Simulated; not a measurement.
Ligand exchange: C4H9I + BH(CH3)(NH2) → C4H11N + BH(CH3)I

Species: C4H9I (tert-butyl iodide) `CC(C)(C)I`, singlet; BH(CH3)(NH2), singlet; C4H11N `CC(C)(C)N`, singlet; BH(CH3)I, singlet. The partners trade I for NH2: C–I and B–NH2 bonds give way to C–NH2 and B–I.

Shapes, held fixed at every level: PBE0-D4/def2-TZVP. Flexible molecules stand in one conformer, not always the lowest. Programs: an electronic-structure code. The zero-point and thermal change to 298 K, harmonic and unscaled (PBE0-D4/def2-TZVP), is -2.0 kJ/mol.

```tsv
level	kind	ΔH(298 K) (kJ/mol)	less CCSD(T)/def2-TZVPP
HF/def2-SVP	Hartree–Fock	+74.8	-13.4
HF/def2-TZVPP	Hartree–Fock	+77.3	-10.9
PBE-D4/def2-TZVPP	GGA	+90.4	+2.2
B3LYP-D4/def2-TZVPP	global hybrid	+95.1	+6.9
wB97X-V/def2-TZVPP	range-separated hybrid	+84.3	-3.9
B2PLYP/def2-TZVPP	double hybrid	+91.9	+3.7
MP2/def2-SVP	perturbation theory	+88.7	+0.5
CCSD(T)/def2-TZVPP	coupled cluster or CI	+88.2	0.0
```

The highest level, CCSD(T)/def2-TZVPP, gives ΔH(298 K) = +88.2 kJ/mol; the levels span +74.8 to +95.1. The column of differences is taken from that level and isn't an error. No measured value is set beside it here. For atoms past krypton def2 sets carry core potentials with scalar relativity. Correlated rows may include outer-core shells of I, which these sets cover unevenly.

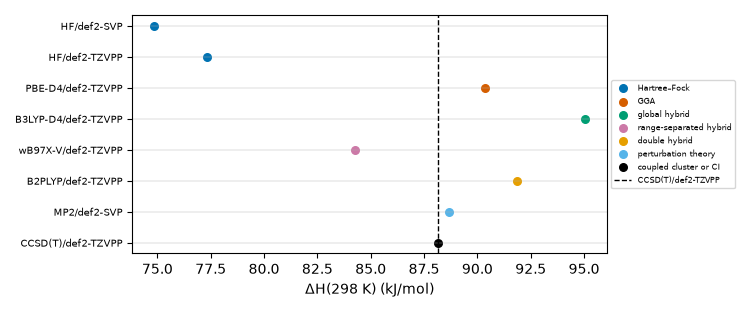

The values of the table, level by level.

Cost: 28 timed runs behind this (inputs of 7 to 16 atoms) needed 1.4 s to 10 min of wall time each (median 5.2 s), on 2 to 4 threads of AMD EPYC 7R13 (where recorded), plus one NVIDIA H100 GPU for 7 of the runs. Some hosts and some GPUs were shared, so the times are rough. The program was a development build.
